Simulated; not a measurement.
# CH5Cl2NSi: the cost of one run

Computed with an electronic-structure code, Gaussian basis. Level: PBE0-D4, def2-SVP first, then def2-TZVP.

114 further runs of the same task are left out: 114 set aside as unsound or not needed. Runs told in other sessions of the task aren't counted.

## Step 1: The starting structure

The guess: 10 atoms, charge 0, spin multiplicity 1.

Atoms are counted from 1 here; the program's logs count them from 0.

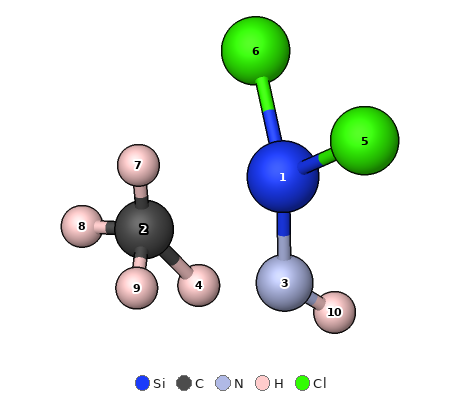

As it starts; silicon blue, carbon dark grey, nitrogen light blue, hydrogen pink, chlorine green; atoms are numbered from 1 in the order of the file.

As a file:

```
atom    x (Å)    y (Å)    z (Å)
 Si1  -0.8666   0.5542   0.0477
  C2   1.1954  -0.2050   0.1811
  N3  -1.1240  -0.9140  -0.6582
  H4   0.2151  -0.9701  -0.3776
 Cl5  -0.8131   2.3159  -0.9567
 Cl6  -1.4211   1.0404   1.9368
  H7   1.5108   0.7661   0.5572
  H8   1.4402  -0.9043   0.9770
  H9   1.8386  -0.3668  -0.6833
 H10  -1.9753  -1.3164  -1.0239
```

Distances that are to change: C2–H4 1.36 Å, Si1–C2 2.20 Å, N3–H4 1.37 Å.

## Step 2: Relaxing the guess with the reacting distances held

Contents of hold/in.yaml:

```yaml
crystal:
  periodic: [false, false, false]
  atoms:
    - {symbol: Si, position_ang: [-0.866600, 0.554200, 0.047700]}
    - {symbol: C, position_ang: [1.195400, -0.205000, 0.181100]}
    - {symbol: N, position_ang: [-1.124000, -0.914000, -0.658200]}
    - {symbol: H, position_ang: [0.215100, -0.970100, -0.377600]}
    - {symbol: Cl, position_ang: [-0.813100, 2.315900, -0.956700]}
    - {symbol: Cl, position_ang: [-1.421100, 1.040400, 1.936800]}
    - {symbol: H, position_ang: [1.510800, 0.766100, 0.557200]}
    - {symbol: H, position_ang: [1.440200, -0.904300, 0.977000]}
    - {symbol: H, position_ang: [1.838600, -0.366800, -0.683300]}
    - {symbol: H, position_ang: [-1.975300, -1.316400, -1.023900]}
basis:
  gaussian: {orbitals: def2-SVP}
hamiltonian: {xc: pbe0, dispersion: d4}
relax: {f_tol: 0.04, max_steps: 150, escape_saddle: false, constraints: [{distance: [1, 3]}, {distance: [0, 1]}, {distance: [2, 3]}]}
```

Run with:

```bash
$ dft run in.yaml --threads 8 --pin off --events-out ev --progress --plain --max-ram 19148MiB
```

**Question.** How long does this run take on 8 threads of Arm Neoverse V1, shared host?

About 16 s.
